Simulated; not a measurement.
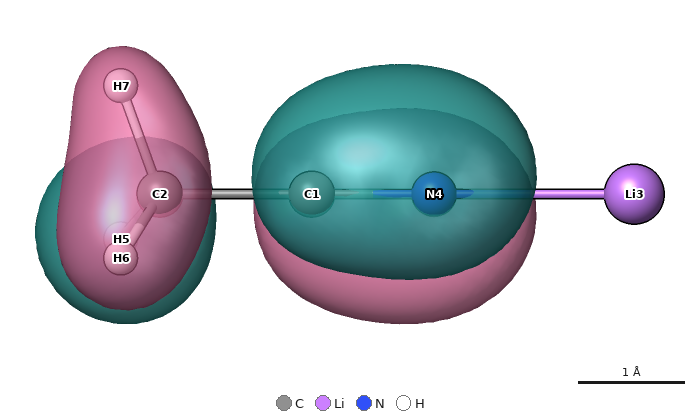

C2H3LiN (SMILES [Li][N+]#CC) (charge +1). The HOMO at ±0.1 Å⁻³ᐟ² (teal and pink are the two phases), seen from one side.

Geometry: r2SCAN-D4/def2-SVP.

Theory: isolated molecule in a Gaussian basis; Kohn-Sham density functional theory, functional PBE0.

```
atom    x (Å)    y (Å)    z (Å)
   C  -0.7653  -0.4915  -0.3347
   C  -0.8611   0.4991   0.7080
  Li  -0.5610  -2.5950  -2.5505
   N  -0.6882  -1.2894  -1.1749
   H  -0.7073   1.5028   0.2826
   H  -1.8570   0.4526   1.1750
   H  -0.0931   0.3088   1.4735
```

Question: Where does this orbital lie, and at what energy?

Answer: Its weight (Hirshfeld) is mainly on N4 (about 50 %), C1 (about 25 %) and C2 (about 15 %). It is one of a degenerate set, so its orientation is arbitrary. Its energy is −14.67 eV.

Timing: the run behind this (7 atoms in its input) needed 4.2 s on one thread of Arm Neoverse V2. The host was shared, so the time is rough. The program was a development build.
